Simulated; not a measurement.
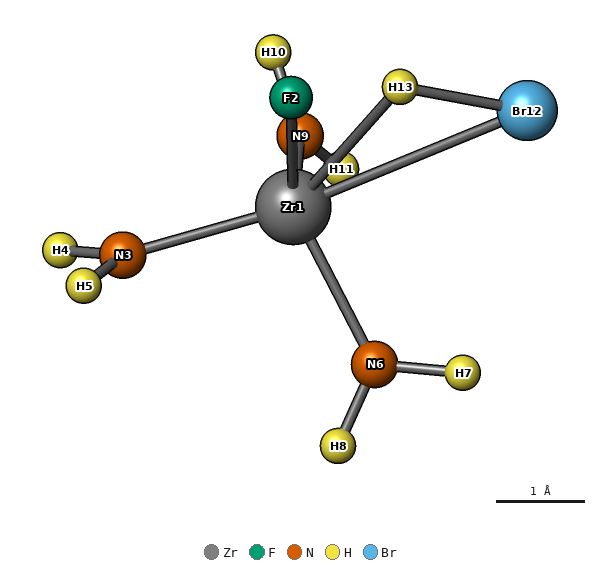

Fig. 1: The starting structure (ball-and-stick view, seen at a tilt; atoms are numbered from 1 in the order of the input). Sticks mark near contacts.

# Run report: ZrN$_{3}$H$_{7}$BrF, molecular dynamics (part 1 of 3)

- system: ZrN$_{3}$H$_{7}$BrF
- method: RKS PBE/def2-SVP

It belongs to a series of runs on one base structure; here: dynamics from the highest image of the converged band. Figures and captions count atoms from 1; the log counts them from 0 in places.

### Input file
```yaml
crystal:
  periodic: [false, false, false]
  atoms:
    - { symbol: Zr, position_ang: [-0.257721, -0.033549, 0.010427] }
    - { symbol: F, position_ang: [-0.029579, -0.038076, 2.128437] }
    - { symbol: "N", position_ang: [1.733603, 0.00122, -0.405726] }
    - { symbol: H, position_ang: [2.257582, -0.63424, -1.017148] }
    - { symbol: H, position_ang: [2.401879, 0.657982, 0.019883] }
    - { symbol: "N", position_ang: [-0.919316, 1.583537, -1.028923] }
    - { symbol: H, position_ang: [-1.846571, 1.99502, -0.861992] }
    - { symbol: H, position_ang: [-0.397611, 2.182968, -1.676792] }
    - { symbol: "N", position_ang: [-0.852398, -1.715622, -0.961567] }
    - { symbol: H, position_ang: [-0.734633, -2.667537, -0.58917] }
    - { symbol: H, position_ang: [-1.433661, -1.776508, -1.805576] }
    - { symbol: Br, position_ang: [-2.784782, 0.310623, 1.709679] }
    - { symbol: H, position_ang: [-1.264293, 0.13418, 2.274769] }
basis:
  gaussian: { orbitals: def2-SVP }
hamiltonian:
  xc: pbe
md:
  timestep: 0.5
  n_steps: 200
  ensemble: nve
  temperature: 100.0
  initial_velocities: maxwell_boltzmann
  seed: 10045
```

Launch command:
```bash
dft run input.yaml --threads 4 --pin off --max-ram 5120MiB --backend cpu --events-out ev --progress --plain --runs-dir out
```

### What the program printed
```
Engine: dft, aarch64-unknown-linux-gnu
Functional definition: PBE
  parameter kappa = 0.804
  parameter beta = 0.06672455060314922
  exchange = pbe_x(kappa = kappa, mu = beta*pi^2/3)
  correlation = pbe_c(beta = beta)
1693 factors; their error is unknown
mean field evaluation 1: about -78574.8074 eV, gradient 1.1e2 eV
mean field evaluation 2: about -78364.9743 eV, gradient 2.9e2 eV
mean field evaluation 4: about -78599.1621 eV, gradient 2.8e1 eV
mean field evaluation 8: about -78601.2509 eV, gradient 5.0e-1 eV
mean field evaluation 16: about -78601.1452 eV, gradient 2.6e-3 eV
mean field -78601.14521347 eV, -2888.5388088253 hartree, gradient 4.1e-5 eV, S^2 0.000000; 0 other end points of the search recorded, 0 dependent functions left out
the calculation of the forces begins
reference -78601.14530846 eV, -2888.5388123161 hartree; 42, 42 occupied and 112, 112 virtual orbitals, 1693 factors
md step     0: t =     0.00 fs  T =   100.0 K  F+E_penalty+E_count = -78601.14521347 eV  E_kin = 0.142186 eV  conserved = -78601.00302747 eV  (33 SCF iters)
these checks for a lower state are left out or cut short: starts, cluster_reference, orbital_swaps, neighbouring_geometries, increment
1693 factors; their error is unknown
mean field -78601.14238154 eV, -2888.5387047536 hartree, gradient 1.5e-5 eV, S^2 0.000000; 0 other end points of the search recorded, 0 dependent functions left out
the calculation of the forces begins
reference -78601.14247654 eV, -2888.5387082448 hartree; 42, 42 occupied and 112, 112 virtual orbitals, 1693 factors
md step     1: t =     0.50 fs  T =    98.0 K  F+E_penalty+E_count = -78601.14238154 eV  E_kin = 0.139406 eV  conserved = -78601.00297552 eV  (35 SCF iters)
[... from here on the SCF iterations and repeated set-up lines of each step are left out, up to the last step ...]
md step     2: t =     1.00 fs  T =    92.7 K  F+E_penalty+E_count = -78601.13458721 eV  E_kin = 0.131775 eV  conserved = -78601.00281239 eV  (35 SCF iters)
md step     3: t =     1.50 fs  T =    85.7 K  F+E_penalty+E_count = -78601.12440008 eV  E_kin = 0.121795 eV  conserved = -78601.00260544 eV  (35 SCF iters)
md step     4: t =     2.00 fs  T =    79.2 K  F+E_penalty+E_count = -78601.11504790 eV  E_kin = 0.112600 eV  conserved = -78601.00244774 eV  (33 SCF iters)
md step     5: t =     2.50 fs  T =    75.0 K  F+E_penalty+E_count = -78601.10898438 eV  E_kin = 0.106573 eV  conserved = -78601.00241091 eV  (34 SCF iters)
md step     6: t =     3.00 fs  T =    73.3 K  F+E_penalty+E_count = -78601.10679622 eV  E_kin = 0.104291 eV  conserved = -78601.00250483 eV  (34 SCF iters)
md step     7: t =     3.50 fs  T =    73.4 K  F+E_penalty+E_count = -78601.10704949 eV  E_kin = 0.104377 eV  conserved = -78601.00267291 eV  (34 SCF iters)
md step     8: t =     4.00 fs  T =    73.4 K  F+E_penalty+E_count = -78601.10714453 eV  E_kin = 0.104317 eV  conserved = -78601.00282763 eV  (35 SCF iters)
md step     9: t =     4.50 fs  T =    71.6 K  F+E_penalty+E_count = -78601.10466816 eV  E_kin = 0.101773 eV  conserved = -78601.00289519 eV  (35 SCF iters)
md step    10: t =     5.00 fs  T =    67.3 K  F+E_penalty+E_count = -78601.09853992 eV  E_kin = 0.095692 eV  conserved = -78601.00284807 eV  (35 SCF iters)
md step    11: t =     5.50 fs  T =    61.0 K  F+E_penalty+E_count = -78601.08946202 eV  E_kin = 0.086754 eV  conserved = -78601.00270828 eV  (35 SCF iters)
md step    12: t =     6.00 fs  T =    54.2 K  F+E_penalty+E_count = -78601.07959542 eV  E_kin = 0.077064 eV  conserved = -78601.00253168 eV  (35 SCF iters)
md step    13: t =     6.50 fs  T =    48.7 K  F+E_penalty+E_count = -78601.07169201 eV  E_kin = 0.069307 eV  conserved = -78601.00238514 eV  (34 SCF iters)
md step    14: t =     7.00 fs  T =    46.2 K  F+E_penalty+E_count = -78601.06804425 eV  E_kin = 0.065721 eV  conserved = -78601.00232322 eV  (34 SCF iters)
md step    15: t =     7.50 fs  T =    47.3 K  F+E_penalty+E_count = -78601.06961752 eV  E_kin = 0.067246 eV  conserved = -78601.00237162 eV  (34 SCF iters)
md step    16: t =     8.00 fs  T =    51.4 K  F+E_penalty+E_count = -78601.07564782 eV  E_kin = 0.073130 eV  conserved = -78601.00251754 eV  (34 SCF iters)
md step    17: t =     8.50 fs  T =    57.1 K  F+E_penalty+E_count = -78601.08385182 eV  E_kin = 0.081140 eV  conserved = -78601.00271133 eV  (35 SCF iters)
md step    18: t =     9.00 fs  T =    62.1 K  F+E_penalty+E_count = -78601.09120859 eV  E_kin = 0.088326 eV  conserved = -78601.00288266 eV  (34 SCF iters)
md step    19: t =     9.50 fs  T =    64.8 K  F+E_penalty+E_count = -78601.09506693 eV  E_kin = 0.092103 eV  conserved = -78601.00296442 eV  (35 SCF iters)
md step    20: t =    10.00 fs  T =    64.2 K  F+E_penalty+E_count = -78601.09418719 eV  E_kin = 0.091266 eV  conserved = -78601.00292142 eV  (35 SCF iters)
md step    21: t =    10.50 fs  T =    60.8 K  F+E_penalty+E_count = -78601.08927530 eV  E_kin = 0.086505 eV  conserved = -78601.00276990 eV  (35 SCF iters)
md step    22: t =    11.00 fs  T =    56.3 K  F+E_penalty+E_count = -78601.08269993 eV  E_kin = 0.080120 eV  conserved = -78601.00257991 eV  (34 SCF iters)
md step    23: t =    11.50 fs  T =    52.7 K  F+E_penalty+E_count = -78601.07740201 eV  E_kin = 0.074957 eV  conserved = -78601.00244500 eV  (34 SCF iters)
md step    24: t =    12.00 fs  T =    51.4 K  F+E_penalty+E_count = -78601.07546030 eV  E_kin = 0.073027 eV  conserved = -78601.00243331 eV  (34 SCF iters)
md step    25: t =    12.50 fs  T =    52.4 K  F+E_penalty+E_count = -78601.07705265 eV  E_kin = 0.074504 eV  conserved = -78601.00254857 eV  (35 SCF iters)
md step    26: t =    13.00 fs  T =    54.6 K  F+E_penalty+E_count = -78601.08039524 eV  E_kin = 0.077666 eV  conserved = -78601.00272932 eV  (34 SCF iters)
md step    27: t =    13.50 fs  T =    56.1 K  F+E_penalty+E_count = -78601.08267758 eV  E_kin = 0.079792 eV  conserved = -78601.00288588 eV  (35 SCF iters)
md step    28: t =    14.00 fs  T =    55.2 K  F+E_penalty+E_count = -78601.08144275 eV  E_kin = 0.078496 eV  conserved = -78601.00294709 eV  (35 SCF iters)
md step    29: t =    14.50 fs  T =    51.2 K  F+E_penalty+E_count = -78601.07569634 eV  E_kin = 0.072806 eV  conserved = -78601.00289018 eV  (35 SCF iters)
md step    30: t =    15.00 fs  T =    44.7 K  F+E_penalty+E_count = -78601.06628470 eV  E_kin = 0.063543 eV  conserved = -78601.00274132 eV  (35 SCF iters)
md step    31: t =    15.50 fs  T =    37.2 K  F+E_penalty+E_count = -78601.05550521 eV  E_kin = 0.052946 eV  conserved = -78601.00255880 eV  (35 SCF iters)
md step    32: t =    16.00 fs  T =    30.8 K  F+E_penalty+E_count = -78601.04620383 eV  E_kin = 0.043795 eV  conserved = -78601.00240854 eV  (35 SCF iters)
md step    33: t =    16.50 fs  T =    27.0 K  F+E_penalty+E_count = -78601.04073376 eV  E_kin = 0.038391 eV  conserved = -78601.00234290 eV  (35 SCF iters)
md step    34: t =    17.00 fs  T =    26.5 K  F+E_penalty+E_count = -78601.04012651 eV  E_kin = 0.037743 eV  conserved = -78601.00238396 eV  (35 SCF iters)
md step    35: t =    17.50 fs  T =    29.0 K  F+E_penalty+E_count = -78601.04374409 eV  E_kin = 0.041228 eV  conserved = -78601.00251584 eV  (35 SCF iters)
md step    36: t =    18.00 fs  T =    32.9 K  F+E_penalty+E_count = -78601.04953420 eV  E_kin = 0.046847 eV  conserved = -78601.00268751 eV  (33 SCF iters)
md step    37: t =    18.50 fs  T =    36.6 K  F+E_penalty+E_count = -78601.05482854 eV  E_kin = 0.051997 eV  conserved = -78601.00283181 eV  (35 SCF iters)
md step    38: t =    19.00 fs  T =    38.3 K  F+E_penalty+E_count = -78601.05741320 eV  E_kin = 0.054527 eV  conserved = -78601.00288630 eV  (35 SCF iters)
md step    39: t =    19.50 fs  T =    37.7 K  F+E_penalty+E_count = -78601.05648682 eV  E_kin = 0.053663 eV  conserved = -78601.00282349 eV  (35 SCF iters)
md step    40: t =    20.00 fs  T =    35.4 K  F+E_penalty+E_count = -78601.05307128 eV  E_kin = 0.050404 eV  conserved = -78601.00266762 eV  (34 SCF iters)
md step    41: t =    20.50 fs  T =    33.1 K  F+E_penalty+E_count = -78601.04960989 eV  E_kin = 0.047118 eV  conserved = -78601.00249214 eV  (35 SCF iters)
md step    42: t =    21.00 fs  T =    32.7 K  F+E_penalty+E_count = -78601.04882569 eV  E_kin = 0.046439 eV  conserved = -78601.00238649 eV  (35 SCF iters)
md step    43: t =    21.50 fs  T =    35.1 K  F+E_penalty+E_count = -78601.05234862 eV  E_kin = 0.049940 eV  conserved = -78601.00240850 eV  (35 SCF iters)
md step    44: t =    22.00 fs  T =    40.3 K  F+E_penalty+E_count = -78601.05983672 eV  E_kin = 0.057286 eV  conserved = -78601.00255024 eV  (34 SCF iters)
md step    45: t =    22.50 fs  T =    46.7 K  F+E_penalty+E_count = -78601.06909357 eV  E_kin = 0.066350 eV  conserved = -78601.00274368 eV  (34 SCF iters)
md step    46: t =    23.00 fs  T =    52.2 K  F+E_penalty+E_count = -78601.07710129 eV  E_kin = 0.074200 eV  conserved = -78601.00290134 eV  (35 SCF iters)
md step    47: t =    23.50 fs  T =    55.1 K  F+E_penalty+E_count = -78601.08137206 eV  E_kin = 0.078412 eV  conserved = -78601.00296020 eV  (34 SCF iters)
md step    48: t =    24.00 fs  T =    54.9 K  F+E_penalty+E_count = -78601.08093714 eV  E_kin = 0.078031 eV  conserved = -78601.00290594 eV  (34 SCF iters)
md step    49: t =    24.50 fs  T =    51.9 K  F+E_penalty+E_count = -78601.07659375 eV  E_kin = 0.073824 eV  conserved = -78601.00276966 eV  (34 SCF iters)
md step    50: t =    25.00 fs  T =    47.7 K  F+E_penalty+E_count = -78601.07044059 eV  E_kin = 0.067832 eV  conserved = -78601.00260837 eV  (34 SCF iters)
md step    51: t =    25.50 fs  T =    44.0 K  F+E_penalty+E_count = -78601.06499300 eV  E_kin = 0.062511 eV  conserved = -78601.00248192 eV  (35 SCF iters)
md step    52: t =    26.00 fs  T =    42.1 K  F+E_penalty+E_count = -78601.06223826 eV  E_kin = 0.059805 eV  conserved = -78601.00243295 eV  (35 SCF iters)
md step    53: t =    26.50 fs  T =    42.5 K  F+E_penalty+E_count = -78601.06294508 eV  E_kin = 0.060468 eV  conserved = -78601.00247705 eV  (33 SCF iters)
md step    54: t =    27.00 fs  T =    44.9 K  F+E_penalty+E_count = -78601.06642590 eV  E_kin = 0.063830 eV  conserved = -78601.00259555 eV  (35 SCF iters)
md step    55: t =    27.50 fs  T =    47.9 K  F+E_penalty+E_count = -78601.07083507 eV  E_kin = 0.068094 eV  conserved = -78601.00274127 eV  (35 SCF iters)
md step    56: t =    28.00 fs  T =    50.0 K  F+E_penalty+E_count = -78601.07391608 eV  E_kin = 0.071063 eV  conserved = -78601.00285320 eV  (34 SCF iters)
md step    57: t =    28.50 fs  T =    50.0 K  F+E_penalty+E_count = -78601.07395858 eV  E_kin = 0.071080 eV  conserved = -78601.00287848 eV  (35 SCF iters)
md step    58: t =    29.00 fs  T =    47.7 K  F+E_penalty+E_count = -78601.07061046 eV  E_kin = 0.067813 eV  conserved = -78601.00279763 eV  (35 SCF iters)
md step    59: t =    29.50 fs  T =    44.0 K  F+E_penalty+E_count = -78601.06516660 eV  E_kin = 0.062528 eV  conserved = -78601.00263876 eV  (35 SCF iters)
md step    60: t =    30.00 fs  T =    40.5 K  F+E_penalty+E_count = -78601.06011135 eV  E_kin = 0.057639 eV  conserved = -78601.00247279 eV  (34 SCF iters)
md step    61: t =    30.50 fs  T =    39.1 K  F+E_penalty+E_count = -78601.05801691 eV  E_kin = 0.055636 eV  conserved = -78601.00238122 eV  (35 SCF iters)
md step    62: t =    31.00 fs  T =    40.7 K  F+E_penalty+E_count = -78601.06029494 eV  E_kin = 0.057883 eV  conserved = -78601.00241190 eV  (35 SCF iters)
md step    63: t =    31.50 fs  T =    45.0 K  F+E_penalty+E_count = -78601.06647111 eV  E_kin = 0.063921 eV  conserved = -78601.00255038 eV  (35 SCF iters)
md step    64: t =    32.00 fs  T =    50.4 K  F+E_penalty+E_count = -78601.07440337 eV  E_kin = 0.071674 eV  conserved = -78601.00272919 eV  (35 SCF iters)
md step    65: t =    32.50 fs  T =    55.2 K  F+E_penalty+E_count = -78601.08130817 eV  E_kin = 0.078441 eV  conserved = -78601.00286730 eV  (35 SCF iters)
md step    66: t =    33.00 fs  T =    57.7 K  F+E_penalty+E_count = -78601.08500741 eV  E_kin = 0.082096 eV  conserved = -78601.00291120 eV  (35 SCF iters)
md step    67: t =    33.50 fs  T =    57.6 K  F+E_penalty+E_count = -78601.08477007 eV  E_kin = 0.081916 eV  conserved = -78601.00285420 eV  (34 SCF iters)
md step    68: t =    34.00 fs  T =    55.4 K  F+E_penalty+E_count = -78601.08144044 eV  E_kin = 0.078711 eV  conserved = -78601.00272930 eV  (34 SCF iters)
md step    69: t =    34.50 fs  T =    52.3 K  F+E_penalty+E_count = -78601.07693503 eV  E_kin = 0.074344 eV  conserved = -78601.00259086 eV  (34 SCF iters)
md step    70: t =    35.00 fs  T =    49.9 K  F+E_penalty+E_count = -78601.07340528 eV  E_kin = 0.070914 eV  conserved = -78601.00249079 eV  (35 SCF iters)
md step    71: t =    35.50 fs  T =    49.2 K  F+E_penalty+E_count = -78601.07241243 eV  E_kin = 0.069948 eV  conserved = -78601.00246440 eV  (33 SCF iters)
md step    72: t =    36.00 fs  T =    50.5 K  F+E_penalty+E_count = -78601.07436938 eV  E_kin = 0.071850 eV  conserved = -78601.00251911 eV  (35 SCF iters)
md step    73: t =    36.50 fs  T =    53.3 K  F+E_penalty+E_count = -78601.07841283 eV  E_kin = 0.075778 eV  conserved = -78601.00263466 eV  (34 SCF iters)
md step    74: t =    37.00 fs  T =    56.2 K  F+E_penalty+E_count = -78601.08273392 eV  E_kin = 0.079967 eV  conserved = -78601.00276654 eV  (34 SCF iters)
md step    75: t =    37.50 fs  T =    58.0 K  F+E_penalty+E_count = -78601.08528289 eV  E_kin = 0.082423 eV  conserved = -78601.00286022 eV  (34 SCF iters)
md step    76: t =    38.00 fs  T =    57.5 K  F+E_penalty+E_count = -78601.08462421 eV  E_kin = 0.081753 eV  conserved = -78601.00287083 eV  (34 SCF iters)
md step    77: t =    38.50 fs  T =    54.7 K  F+E_penalty+E_count = -78601.08062678 eV  E_kin = 0.077842 eV  conserved = -78601.00278433 eV  (35 SCF iters)
md step    78: t =    39.00 fs  T =    50.7 K  F+E_penalty+E_count = -78601.07466404 eV  E_kin = 0.072034 eV  conserved = -78601.00263032 eV  (34 SCF iters)
md step    79: t =    39.50 fs  T =    46.9 K  F+E_penalty+E_count = -78601.06913866 eV  E_kin = 0.066663 eV  conserved = -78601.00247516 eV  (34 SCF iters)
md step    80: t =    40.00 fs  T =    45.1 K  F+E_penalty+E_count = -78601.06645101 eV  E_kin = 0.064059 eV  conserved = -78601.00239242 eV  (34 SCF iters)
md step    81: t =    40.50 fs  T =    46.0 K  F+E_penalty+E_count = -78601.06787497 eV  E_kin = 0.065452 eV  conserved = -78601.00242248 eV  (34 SCF iters)
md step    82: t =    41.00 fs  T =    49.5 K  F+E_penalty+E_count = -78601.07294586 eV  E_kin = 0.070397 eV  conserved = -78601.00254868 eV  (34 SCF iters)
md step    83: t =    41.50 fs  T =    54.2 K  F+E_penalty+E_count = -78601.07971506 eV  E_kin = 0.077008 eV  conserved = -78601.00270697 eV  (35 SCF iters)
md step    84: t =    42.00 fs  T =    58.3 K  F+E_penalty+E_count = -78601.08571904 eV  E_kin = 0.082895 eV  conserved = -78601.00282451 eV  (35 SCF iters)
md step    85: t =    42.50 fs  T =    60.7 K  F+E_penalty+E_count = -78601.08910290 eV  E_kin = 0.086247 eV  conserved = -78601.00285612 eV  (34 SCF iters)
md step    86: t =    43.00 fs  T =    60.9 K  F+E_penalty+E_count = -78601.08933204 eV  E_kin = 0.086531 eV  conserved = -78601.00280058 eV  (34 SCF iters)
md step    87: t =    43.50 fs  T =    59.5 K  F+E_penalty+E_count = -78601.08723273 eV  E_kin = 0.084540 eV  conserved = -78601.00269243 eV  (33 SCF iters)
md step    88: t =    44.00 fs  T =    57.6 K  F+E_penalty+E_count = -78601.08447007 eV  E_kin = 0.081889 eV  conserved = -78601.00258136 eV  (33 SCF iters)
md step    89: t =    44.50 fs  T =    56.4 K  F+E_penalty+E_count = -78601.08277449 eV  E_kin = 0.080263 eV  conserved = -78601.00251170 eV  (34 SCF iters)
md step    90: t =    45.00 fs  T =    56.8 K  F+E_penalty+E_count = -78601.08323883 eV  E_kin = 0.080730 eV  conserved = -78601.00250924 eV  (34 SCF iters)
md step    91: t =    45.50 fs  T =    58.6 K  F+E_penalty+E_count = -78601.08590731 eV  E_kin = 0.083333 eV  conserved = -78601.00257464 eV  (34 SCF iters)
md step    92: t =    46.00 fs  T =    61.2 K  F+E_penalty+E_count = -78601.08975802 eV  E_kin = 0.087073 eV  conserved = -78601.00268527 eV  (33 SCF iters)
md step    93: t =    46.50 fs  T =    63.5 K  F+E_penalty+E_count = -78601.09306396 eV  E_kin = 0.090263 eV  conserved = -78601.00280120 eV  (33 SCF iters)
md step    94: t =    47.00 fs  T =    64.1 K  F+E_penalty+E_count = -78601.09402698 eV  E_kin = 0.091150 eV  conserved = -78601.00287716 eV  (33 SCF iters)
md step    95: t =    47.50 fs  T =    62.3 K  F+E_penalty+E_count = -78601.09149182 eV  E_kin = 0.088614 eV  conserved = -78601.00287744 eV  (33 SCF iters)
md step    96: t =    48.00 fs  T =    58.2 K  F+E_penalty+E_count = -78601.08549115 eV  E_kin = 0.082698 eV  conserved = -78601.00279342 eV  (33 SCF iters)
md step    97: t =    48.50 fs  T =    52.5 K  F+E_penalty+E_count = -78601.07736516 eV  E_kin = 0.074713 eV  conserved = -78601.00265258 eV  (34 SCF iters)
md step    98: t =    49.00 fs  T =    47.0 K  F+E_penalty+E_count = -78601.06931877 eV  E_kin = 0.066806 eV  conserved = -78601.00251269 eV  (35 SCF iters)
md step    99: t =    49.50 fs  T =    43.0 K  F+E_penalty+E_count = -78601.06352405 eV  E_kin = 0.061088 eV  conserved = -78601.00243616 eV  (33 SCF iters)
md step   100: t =    50.00 fs  T =    41.3 K  F+E_penalty+E_count = -78601.06116561 eV  E_kin = 0.058710 eV  conserved = -78601.00245610 eV  (34 SCF iters)
md step   101: t =    50.50 fs  T =    41.8 K  F+E_penalty+E_count = -78601.06194049 eV  E_kin = 0.059384 eV  conserved = -78601.00255607 eV  (34 SCF iters)
md step   102: t =    51.00 fs  T =    43.3 K  F+E_penalty+E_count = -78601.06430932 eV  E_kin = 0.061629 eV  conserved = -78601.00267991 eV  (35 SCF iters)
md step   103: t =    51.50 fs  T =    44.7 K  F+E_penalty+E_count = -78601.06635109 eV  E_kin = 0.063586 eV  conserved = -78601.00276490 eV  (34 SCF iters)
md step   104: t =    52.00 fs  T =    45.0 K  F+E_penalty+E_count = -78601.06672574 eV  E_kin = 0.063951 eV  conserved = -78601.00277512 eV  (35 SCF iters)
md step   105: t =    52.50 fs  T =    44.0 K  F+E_penalty+E_count = -78601.06524107 eV  E_kin = 0.062527 eV  conserved = -78601.00271414 eV  (34 SCF iters)
```

Timing: a run of the PBE/def2-SVP dynamics calculation behind this (13 atoms in its input) needed 11 min of wall time on 4 threads of Intel Xeon Platinum 8259CL (Skylake/Cascade Lake), with a peak memory of 0.29 GiB. The host was shared with other jobs. The program was a development build.
